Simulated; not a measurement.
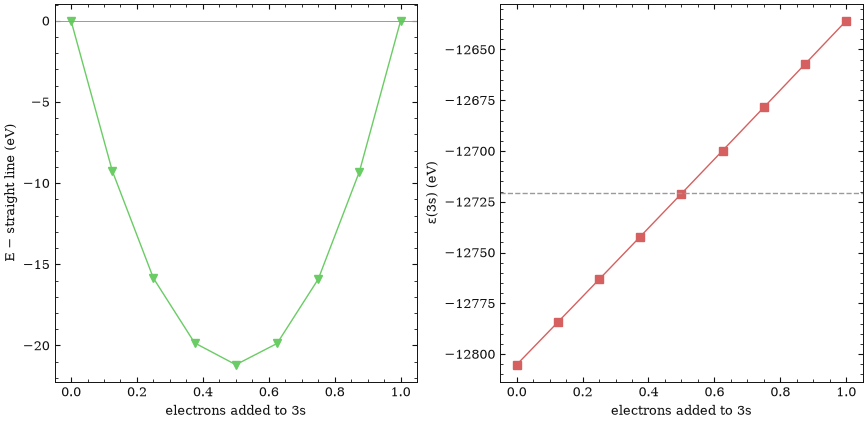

The calculation used the in-house radial solver at this level: Dirac Kohn-Sham, BLYP, spin-unpolarised, spherical densities, point nucleus. The occupation of the 3s shell is varied from Pu⁸³⁺ ([Ne] 3s1) to Pu⁸²⁺ ([Ne] 3s2), with spherical fractional occupations. The plot shows the total energy less the straight line between the end points, and the eigenvalue of 3s (the dashed line is minus the energy to take the whole electron out).

Is the energy convex or concave in the occupation, and by how much?

The curve is convex (below the straight line), with the largest deviation among the points computed, −21.19 eV, at 0.5. The end points differ by 12.72 keV, the energy to take the electron out. The eigenvalue, which is the slope of the energy (Janak's theorem), moves from −12.81 keV at 0 to −12.64 keV at 1; for a straight line it would stay constant, and a parabola would sag by an eighth of this change, scaled to a whole electron, 21.18 eV. Convexity is the delocalisation error: fractional charges are too low in energy.

Timing: 9 timed runs behind this needed 0.05 s of wall time each, on one thread (processor not recorded).
